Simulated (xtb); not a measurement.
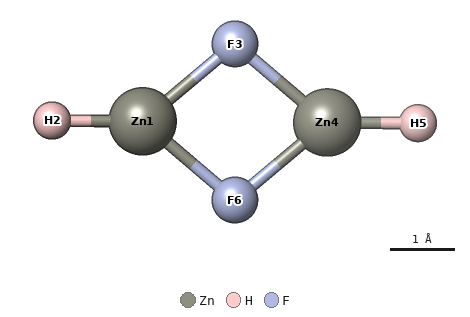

Figure 1. The starting structure (ball-and-stick view, seen at a tilt; atoms are numbered from 1 in the order of the input). Sticks mark near contacts. Bond lengths as drawn: F–Zn 1.91 Å and H–Zn 1.44 Å.

## Run report: Zn2H2F2, geometry relaxation (part 1 of 5)

Zn2H2F2, computed with GFN-FF, ALPB solvent chcl3 (xtb 6.7.1).

The geometry comes from this level: GFN2-xTB.

## Output
```
* xtb version 6.7.1
   ID    Z sym.   atoms
    1   30 Zn     1, 4
    2    1 H      2, 5
    3    9 F      3, 6

           -------------------------------------------------
          |                Calculation Setup                |
           -------------------------------------------------

          program call               : xtb mol.xyz --gff --json -o vtight --alpb chcl3
          coordinate file            : mol.xyz
          omp threads                :                     1

molecular fragmentation (1/2 indicates fragments):
111112
# atoms in fragment 1/2:     5     1
 fragment masses (1/2) :      151.77       19.00
CMA distance (Bohr)    :   2.606
constraining FC (au)   :  0.0500

          ==================== Thresholds ====================
          CN  :   150.00000
          rep :   500.00000
          disp:  2500.00000
          HB1 :   250.00000
          HB2 :   450.00000

          Pauling EN used:
          Z : 1  EN :  2.20
          Z : 9  EN :  3.98
          Z :30  EN :  1.65
          electric field strengths (au): 0.000

           -------------------------------------------------
          |           Force Field Initialization            |
           -------------------------------------------------

          distances ...
          ----------------------------------------
          generating topology and atomic info file ...
          pair mat ...
          computing topology distances matrix with Floyd-Warshall algo ...
          making topology EEQ charges ...
          #fragments for EEQ constrain: 1
          ----------------------------------------
          generating topology and atomic info file ...
          pair mat ...
          computing topology distances matrix with Floyd-Warshall algo ...
          making topology EEQ charges ...
          #fragments for EEQ constrain: 1
          rings ...
          # BATM   2
          # H in HB   2

  atom   neighbors  erfCN metchar sp-hybrid imet pi  qest     coordinates
    1  Zn      4    3.09   0.30         2    2    0   0.238    2.734509    0.191751    0.407916
    2  H       1    0.97   0.00         0    0    0   0.055    5.417561    0.387016    0.820122
    3  F       2    1.86   0.00         1    0    0  -0.293   -0.195681   -1.296390    1.905071
    4  Zn      4    3.09   0.30         2    2    0   0.238   -2.734528   -0.196248   -0.410316
    5  H       1    0.97   0.00         0    0    0   0.055   -5.419753   -0.379589   -0.812034
    6  F       2    1.86   0.00         1    0    0  -0.293    0.197892    1.293442   -1.910759

          #atoms :   6
          #bonds :   7
          #angl  :   14
          #tors  :   10
          #nmol  :   1
          #optfrag :   1
           -------------------------------------------------
          |                   G F N - F F                   |
          |          A general generic force-field          |
          |                  Version 1.0.3                  |
           -------------------------------------------------
      * Solvation model:               ALPB
        Solvent                        chcl3
        Parameter file                 internal GFN-FF/ALPB
        Dielectric constant                4.8100E+00
        Reference state                gsolv [1 M gas/solution]
        Free energy shift                  3.3627E-03 Eh       2.1102E+00 kcal/mol
        Temperature                        2.9815E+02 K
        Density                            1.4900E+00 kg/L
        Solvent mass                       1.1938E+02 g/mol
        Interaction kernel             P16
        Born radius scaling (c1)           1.6026E+00
        Born radii integrator          GBOBC
        Born offset                        0.0000E+00 a0       0.0000E+00 AA
        H-bond correction              false
        Ion screening                  false
        Surface tension                    1.0000E-05 Eh       1.5569E+01 dyn/cm
        Grid points                               230 per atom
          Number of HB bonds (bound hydrogen)     12
          Number of HB bonds (unbound hydrogen)   0
          Number of XB bonds                      0

 E+G (total)                   0 d,  0 h,  0 min,  0.000 sec
 distance/D3 list               ...        0 min,  0.000 sec (  0.620%)
 non bonded repulsion           ...        0 min,  0.000 sec (  5.851%)
 dCN                            ...        0 min,  0.000 sec (  2.149%)
 EEQ energy and q               ...        0 min,  0.000 sec (  5.854%)
 D3                             ...        0 min,  0.000 sec (  5.645%)
 EEQ gradient                   ...        0 min,  0.000 sec ( 10.334%)
 bonds                          ...        0 min,  0.000 sec (  4.854%)
 bend and torsion               ...        0 min,  0.000 sec (  8.069%)
 bonded ATM                     ...        0 min,  0.000 sec (  2.411%)
 HB/XB (incl list setup)        ...        0 min,  0.000 sec (  7.479%)
 GBSA                           ...        0 min,  0.000 sec ( 49.460%)

         :::::::::::::::::::::::::::::::::::::::::::::::::::::
         ::                     SUMMARY                     ::
         :::::::::::::::::::::::::::::::::::::::::::::::::::::
         :: total energy              -0.361029090296 Eh    ::
         :: total w/o Gsolv           -0.353480021661 Eh    ::
         :: total w/o Gsasa/hb        -0.357692085750 Eh    ::
         :: gradient norm              0.053931495479 Eh/a0 ::
         ::.................................................::
         :: bond energy               -0.333100292290 Eh    ::
         :: angle energy               0.004047926493 Eh    ::
         :: torsion energy             0.000235907475 Eh    ::
         :: repulsion energy           0.008470203388 Eh    ::
         :: electrostat energy        -0.031270779822 Eh    ::
         :: dispersion energy         -0.001863016647 Eh    ::
         :: HB energy                  0.000000000000 Eh    ::
         :: XB energy                  0.000000000000 Eh    ::
         :: bonded atm energy          0.000000029741 Eh    ::
         :: external energy            0.000000000000 Eh    ::
         :: -> Gsolv                  -0.007549068635 Eh    ::
         ::    -> Gborn               -0.004212064088 Eh    ::
         ::    -> Gsasa               -0.006699753248 Eh    ::
         ::    -> Ghb                  0.000000000000 Eh    ::
         ::    -> Gshift               0.003362748702 Eh    ::
         :: add. restraining           0.000000000000 Eh    ::
         :: total charge              -0.000000000000 e     ::
         :::::::::::::::::::::::::::::::::::::::::::::::::::::

      -----------------------------------------------------------
     |                   =====================                   |
     |                        A N C O P T                        |
     |                   =====================                   |
     |               Approximate Normal Coordinate               |
     |                Rational Function Optimizer                |
      -----------------------------------------------------------
      -----------------------------------------------------------
     |                   =====================                   |
     |                        A N C O P T                        |
     |                   =====================                   |
     |               Approximate Normal Coordinate               |
     |                Rational Function Optimizer                |
      -----------------------------------------------------------

          ...................................................
          :                      SETUP                      :
          :.................................................:
          :   optimization level         verytight          :
          :   max. optcycles                   200          :
          :   ANC micro-cycles                  20          :
          :   degrees of freedom                12          :
          :.................................................:
          :   RF solver                   davidson          :
          :   write xtbopt.log                true          :
          :   linear?                        false          :
          :   energy convergence         0.1000000E-06 Eh   :
          :   grad. convergence          0.2000000E-03 Eh/α :
          :   maxmium RF displ.          1.0000000          :
          :   Hlow (freq-cutoff)         0.1000000E-01      :
          :   Hmax (freq-cutoff)         5.0000000          :
          :   S6 in model hess.         20.0000000          :
          ...................................................

generating ANC from exact Hessian ...
Using GFN-FF Lindh-Hessian
 Shifting diagonal of input Hessian by    0.0000000000000000
 Lowest  eigenvalues of input Hessian
    0.000000    0.000000    0.000000    0.000000    0.000000    0.000000
    0.017980    0.028692    0.065792    0.144877    0.303705    0.333166
    0.433365    0.520272    0.936585    1.023059   71.444091  113.497937
 Highest eigenvalues
    0.433365    0.520272    0.936585    1.023059   71.444091  113.497937

........................................................................
.............................. CYCLE    1 ..............................
........................................................................
     iter. time                 ...        0 min,  0.000 sec
 * total energy  :    -0.3610291 Eh     change        0.0000000E+00 Eh
   gradient norm :     0.0539315 Eh/α   predicted     0.0000000E+00 (   0.00%)
   displ. norm   :     0.1164930 α      lambda       -0.5236542E-02
   maximum displ.:     0.0993718 α      in ANC's #5, #9, #3, ...

........................................................................
.............................. CYCLE    2 ..............................
........................................................................
     iter. time                 ...        0 min,  0.000 sec
 * total energy  :    -0.3656349 Eh     change       -0.4605846E-02 Eh
   gradient norm :     0.0410407 Eh/α   predicted    -0.2653803E-02 ( -42.38%)
   displ. norm   :     0.3499122 α      lambda       -0.1180246E-01
   maximum displ.:     0.2868710 α      in ANC's #5, #3, #9, ...

........................................................................
.............................. CYCLE    3 ..............................
........................................................................
     iter. time                 ...        0 min,  0.000 sec
 * total energy  :    -0.3734372 Eh     change       -0.7802304E-02 Eh
   gradient norm :     0.0146991 Eh/α   predicted    -0.6623770E-02 ( -15.10%)
   displ. norm   :     0.2030356 α      lambda       -0.2384343E-02
   maximum displ.:     0.1527898 α      in ANC's #5, #3, #9, ...

........................................................................
.............................. CYCLE    4 ..............................
........................................................................
     iter. time                 ...        0 min,  0.000 sec
 * total energy  :    -0.3748604 Eh     change       -0.1423176E-02 Eh
   gradient norm :     0.0036244 Eh/α   predicted    -0.1241321E-02 ( -12.78%)
   displ. norm   :     0.0591188 α      lambda       -0.1433591E-03
   maximum displ.:     0.0448887 α      in ANC's #3, #5, #9, ...

........................................................................
.............................. CYCLE    5 ..............................
........................................................................
     iter. time                 ...        0 min,  0.000 sec
 * total energy  :    -0.3749442 Eh     change       -0.8377551E-04 Eh
   gradient norm :     0.0017766 Eh/α   predicted    -0.7192998E-04 ( -14.14%)
   displ. norm   :     0.0376245 α      lambda       -0.2699711E-04
   maximum displ.:     0.0369500 α      in ANC's #3, #9, #2, ...

........................................................................
.............................. CYCLE    6 ..............................
........................................................................
     iter. time                 ...        0 min,  0.000 sec
 * total energy  :    -0.3749743 Eh     change       -0.3015108E-04 Eh
   gradient norm :     0.0012959 Eh/α   predicted    -0.1350615E-04 ( -55.21%)
   displ. norm   :     0.0553974 α      lambda       -0.3591588E-04
   maximum displ.:     0.0511024 α      in ANC's #3, #5, #2, ...

........................................................................
.............................. CYCLE    7 ..............................
........................................................................
     iter. time                 ...        0 min,  0.000 sec
 * total energy  :    -0.3750041 Eh     change       -0.2979104E-04 Eh
   gradient norm :     0.0004915 Eh/α   predicted    -0.1798161E-04 ( -39.64%)
   displ. norm   :     0.0067101 α      lambda       -0.1044570E-05
   maximum displ.:     0.0047313 α      in ANC's #3, #5, #2, ...

........................................................................
.............................. CYCLE    8 ..............................
........................................................................
     iter. time                 ...        0 min,  0.000 sec
 * total energy  :    -0.3750051 Eh     change       -0.9721007E-06 Eh
   gradient norm :     0.0003107 Eh/α   predicted    -0.5211928E-06 ( -46.38%)
   displ. norm   :     0.0039121 α      lambda       -0.3052486E-06
   maximum displ.:     0.0025500 α      in ANC's #2, #3, #1, ...

........................................................................
.............................. CYCLE    9 ..............................
........................................................................
     iter. time                 ...        0 min,  0.000 sec
 * total energy  :    -0.3750054 Eh     change       -0.3417451E-06 Eh
   gradient norm :     0.0001800 Eh/α   predicted    -0.1502480E-06 ( -56.04%)
   displ. norm   :     0.0064567 α      lambda       -0.3140206E-06
   maximum displ.:     0.0050184 α      in ANC's #2, #1, #3, ...

........................................................................
.............................. CYCLE   10 ..............................
........................................................................
     iter. time                 ...        0 min,  0.000 sec
 * total energy  :    -0.3750057 Eh     change       -0.3016655E-06 Eh
   gradient norm :     0.0000982 Eh/α   predicted    -0.1574951E-06 ( -47.79%)
   displ. norm   :     0.0048303 α      lambda       -0.1107435E-06
   maximum displ.:     0.0040627 α      in ANC's #2, #1, #5, ...
```

The xtb run behind this (6 atoms in its input) took 0.07 s of wall time on one thread of Intel Xeon Platinum 8259CL (Skylake/Cascade Lake). The command was `xtb mol.xyz --gff --json -o vtight --alpb chcl3 > xtb.out`. The host was shared with other jobs.
